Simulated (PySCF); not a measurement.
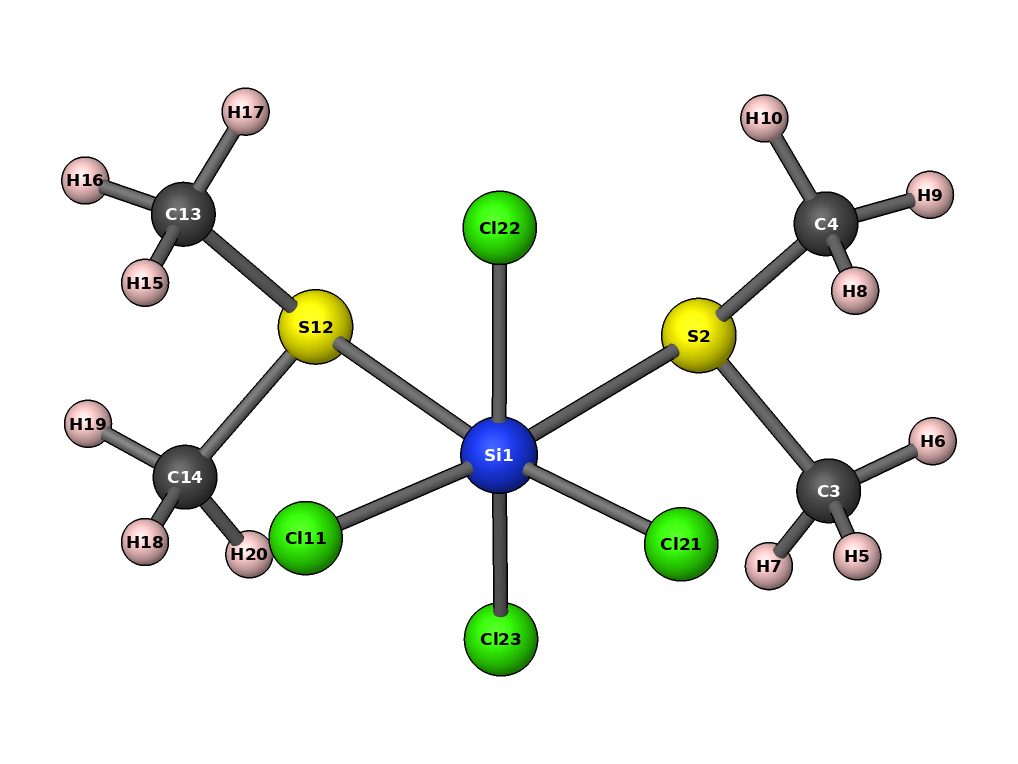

The questions are on Hirshfeld charges. The geometry was computed by an optimisation with PBE0-D3(BJ)/def2-SVP. No frequency run is at hand to confirm it as a minimum. Method: PBE0/pcSseg-1, gas phase (PySCF 2.14.0).

### Which atom carries the highest charge (most positive or least negative)?

Si1 (0.28 e).

### And the lowest?

Cl11, Cl21 (−0.16 e).

List the Hirshfeld charges.

| atom | value (e) |
| --- | --- |
| Si1 | 0.28 |
| S2 | 0.14 |
| C3 | −0.12 |
| C4 | −0.12 |
| H5 | 0.04 |
| H6 | 0.05 |
| H7 | 0.04 |
| H8 | 0.04 |
| H9 | 0.05 |
| H10 | 0.04 |
| Cl11 | −0.16 |
| S12 | 0.14 |
| C13 | −0.12 |
| C14 | −0.12 |
| H15 | 0.04 |
| H16 | 0.05 |
| H17 | 0.04 |
| H18 | 0.04 |
| H19 | 0.05 |
| H20 | 0.04 |
| Cl21 | −0.16 |
| Cl22 | −0.15 |
| Cl23 | −0.15 |

The PBE0/pcSseg-1 NMR shielding run behind this (23 atoms in its input) needed 43 s of wall time on 2 threads of AMD EPYC 9R45, with a peak memory of 2.5 GiB. The host was shared, so the time is rough.
